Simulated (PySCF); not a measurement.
**Excited-state calculation of C6H8O2Si**

- system: C6H8O2Si
- method: TDDFT PBE0/def2-SVPD, vertical, gas phase, core orbitals frozen in the response (PySCF 2.14.0)

The geometry comes from this level: GFN2-xTB.

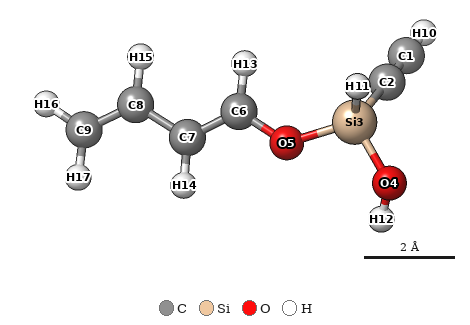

*The structure (ball-and-stick view, seen at a tilt; atoms are numbered from 1 in the order of the input).*

Bond lengths as drawn: C–C 1.20 to 1.44 Å, C–H 1.05 to 1.08 Å, C–O 1.34 Å, C–Si 1.86 Å, H–O 0.95 Å, H–Si 1.45 Å and O–Si 1.62 to 1.64 Å.

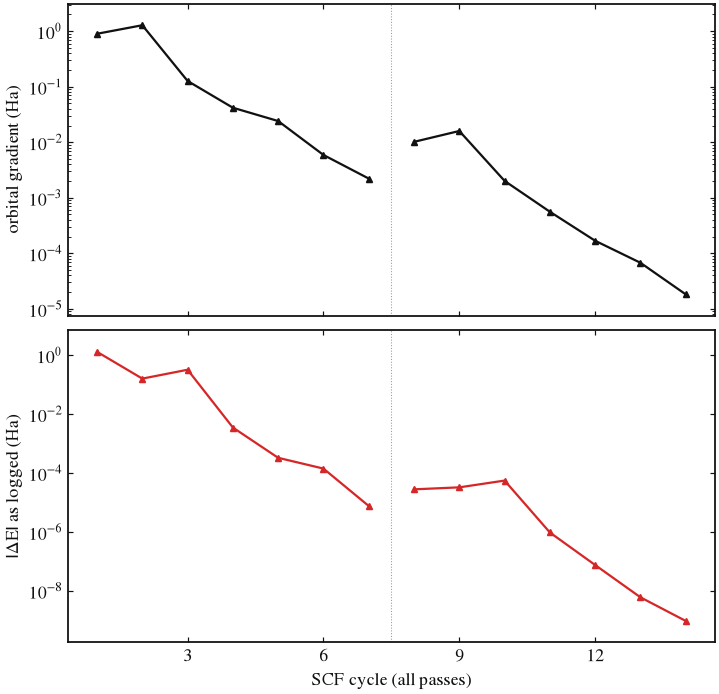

*Convergence of the self-consistent field: orbital gradient and size of the energy change against the SCF cycle. The dotted line marks the change from a coarse to the final integration grid.*

The first 7 cycles use a coarse grid, the final grid takes over at cycle 8, and the field converges after 14 cycles in all.

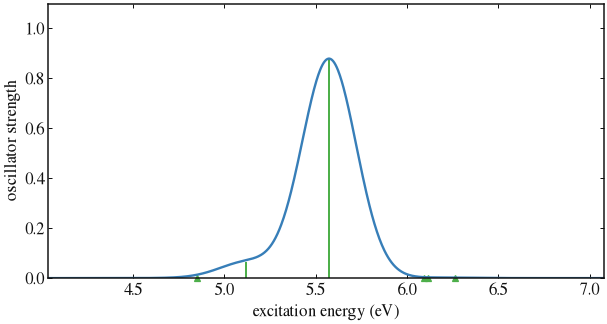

*Computed excitations as sticks (degenerate states added up, dark ones marked on the axis), with a Gaussian envelope of 0.35 eV full width at half maximum, scaled to the tallest.*

Of the 6 states the lowest lies at 4.85 eV (f = 0.001); the strongest line is at 5.57 eV, or 222 nm (f = 0.879).

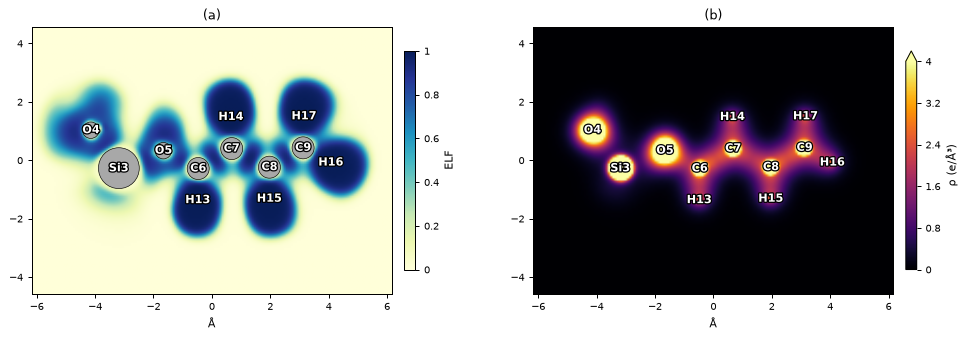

*(a) ELF; (b) total electron density on the plane of atoms C8, C9 and H16. Grey discs, where drawn, cover atomic cores.*

The section cuts through Si, O, C and H sites. Si–O (1.62 Å): ρ at the midpoint is about 1.2 e/Å³; the ELF peaks at about 0.90 between the atoms (a polar covalent bond). C–C (1.33 Å): ρ at the midpoint is about 2.3 e/Å³; the ELF peaks at about 0.95 between the atoms; a multiple bond by its length, whose ELF region spreads away from the axis.

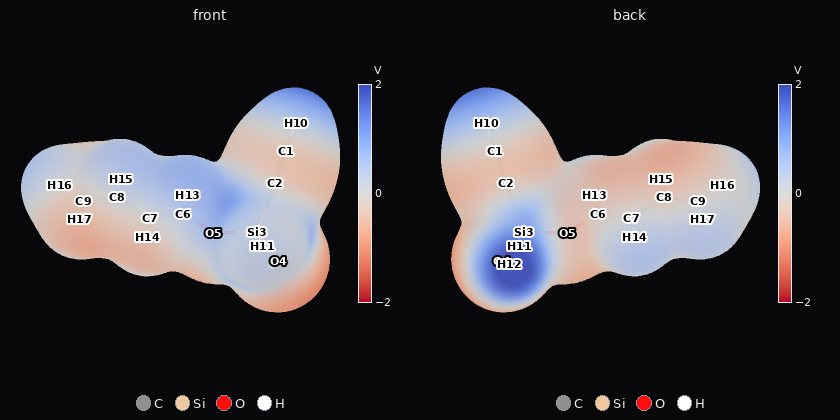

*The molecular electrostatic potential painted on the density surface at 0.001 e/bohr³, seen at a tilt and from behind; red is negative and blue positive.*

A positive charge is drawn to the negative regions and a negative charge to the positive ones. Its dipole moment is 1.33 D.

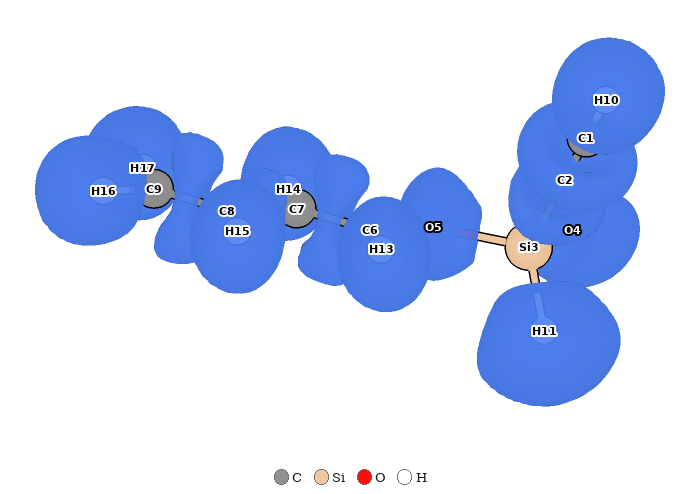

*Isosurface of the electron localisation function at 0.75 (blue), seen from the side. Only the valence region is drawn (cores and ρ < 0.01 e/Å³ removed).*

Along the contacts the grid gives the following. C–C (1.20 Å): the ELF peaks at about 0.85 between the atoms; a double or triple bond. C–O (1.34 Å): the ELF peaks at about 0.90 between the atoms (a polar covalent bond).

The input and output of the run follow.

### Input file
```
{"job": {"kind": "uv", "xc": "PBE0", "basis": "def2-SVPD", "nstates": 6, "ntriplets": 2}, "charge": 0, "multiplicity": 1}
C      3.640618     0.474752     1.408733
C      3.075631     0.195224     0.385246
Si     2.152084    -0.248657    -1.165584
O      2.698943     0.532235    -2.469928
O      0.595038     0.233517    -1.003992
C     -0.338885    -0.071442    -0.089768
C     -1.557021     0.473658    -0.109540
C     -2.573002     0.161765     0.863830
C     -3.785454     0.707713     0.871136
H      4.145631     0.723595     2.297951
H      2.277098    -1.663464    -1.477941
H      2.416974     1.420518    -2.672753
H     -0.048017    -0.785871     0.672706
H     -1.806558     1.184630    -0.884328
H     -2.297612    -0.562174     1.619841
H     -4.521208     0.453377     1.613960
H     -4.081256     1.432117     0.130522
```

The first line tells a small driver script what to run in PySCF; the rest is the geometry in Å.

Command:
```bash
OMP_NUM_THREADS=1 python <driver script> task.json out
```

### Output
```
coarse grid: 15272 points
cycle   1  E = -672.1811190183  dE =  1.303e+00  |g| = 8.983e-01  |ddm| = 9.690e+00
cycle   2  E = -672.0208490896  dE =  1.603e-01  |g| = 1.280e+00  |ddm| = 3.164e+00
cycle   3  E = -672.3418266771  dE = -3.210e-01  |g| = 1.269e-01  |ddm| = 1.612e+00
cycle   4  E = -672.3453193219  dE = -3.493e-03  |g| = 4.184e-02  |ddm| = 2.873e-01
cycle   5  E = -672.3456466160  dE = -3.273e-04  |g| = 2.409e-02  |ddm| = 9.971e-02
cycle   6  E = -672.3457875238  dE = -1.409e-04  |g| = 5.903e-03  |ddm| = 3.565e-02
cycle   7  E = -672.3457950906  dE = -7.567e-06  |g| = 2.218e-03  |ddm| = 1.096e-02
final grid: 144568 points
cycle   8  E = -672.4496618069  dE = -2.780e-05  |g| = 1.017e-02  |ddm| = 1.603e-01
cycle   9  E = -672.4496293075  dE =  3.250e-05  |g| = 1.595e-02  |ddm| = 3.666e-02
cycle  10  E = -672.4496844738  dE = -5.517e-05  |g| = 2.014e-03  |ddm| = 2.166e-02
cycle  11  E = -672.4496854255  dE = -9.516e-07  |g| = 5.604e-04  |ddm| = 3.315e-03
cycle  12  E = -672.4496855002  dE = -7.468e-08  |g| = 1.682e-04  |ddm| = 9.511e-04
cycle  13  E = -672.4496855062  dE = -5.981e-09  |g| = 6.748e-05  |ddm| = 2.887e-04
cycle  14  E = -672.4496855071  dE = -9.413e-10  |g| = 1.822e-05  |ddm| = 1.149e-04
converged SCF energy = -672.4496855071

Static polarisability (au): isotropic 110.255, principal 76.722 97.180 156.864

Singlet excitations
state   eV       nm        f      main configurations
  1   4.8503    255.6   0.00149   H->L+1 0.64, H->L 0.35
  2   5.1218    242.1   0.06329   H->L+2 0.76, H->L 0.17
  3   5.5738    222.4   0.87868   H->L 0.46, H->L+1 0.28, H->L+2 0.22
  4   6.0960    203.4   0.00076   H->L+3 0.79
  5   6.1177    202.7   0.00017   H-1->L+1 0.29, H-1->L 0.24, H-2->L+1 0.12
  6   6.2635    197.9   0.00166   H->L+4 0.79, H->L+6 0.09

Triplet excitations (Tamm-Dancoff, eV): 3.0761 4.8146
```

### Key numbers

```csv
quantity,value
outcome,converged
total energy,−672.449686 hartree
HOMO,−6.25 eV
LUMO,−0.58 eV
dipole moment,1.33 D
mean polarisability,110.26 a.u.
lowest singlet excitation,4.85 eV
hardware,"1 CPU thread, shared host"
wall time,60 s
peak memory,1 GiB
```

Hardware: one thread of Arm Neoverse V1. The machine was shared with other jobs.
